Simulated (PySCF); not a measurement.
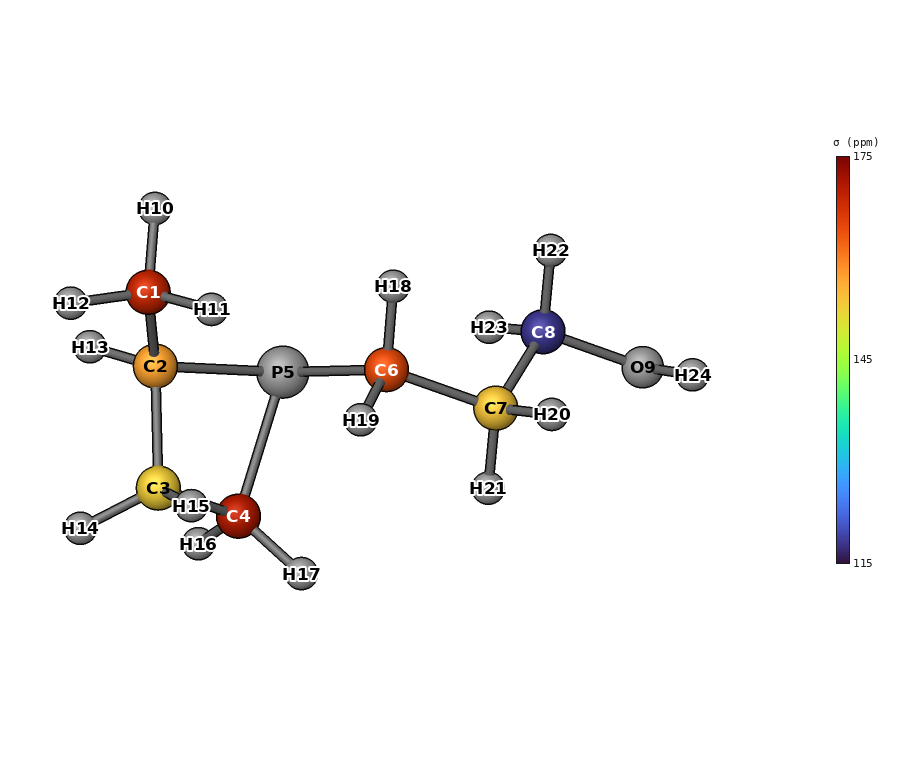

Atoms are coloured by their isotropic NMR shieldings (C only, the others grey). Computed geometry: GFN2-xTB optimisation. No frequency run is at hand to confirm it as a minimum. Method: GIAO PBE0/pcSseg-1 NMR shielding, non-relativistic, gas phase (PySCF 2.14.0).

List the isotropic NMR shieldings of the C atoms.

```json
{"atom": "C1", "σ (ppm)": "168.6"}
{"atom": "C2", "σ (ppm)": "157.0"}
{"atom": "C3", "σ (ppm)": "152.8"}
{"atom": "C4", "σ (ppm)": "170.1"}
{"atom": "C6", "σ (ppm)": "164.4"}
{"atom": "C7", "σ (ppm)": "153.7"}
{"atom": "C8", "σ (ppm)": "118.2"}
```

The geometry is semi-empirical. Around P such bond lengths and angles can be off by a tenth of an ångström or more and by several degrees, and values that hang on the shape move with them.

The PBE0/pcSseg-1 NMR shielding run behind this (24 atoms in its input) took 56 s on one thread of Arm Neoverse V1, with a peak memory of 1.1 GiB. The host was shared, so the time is rough.
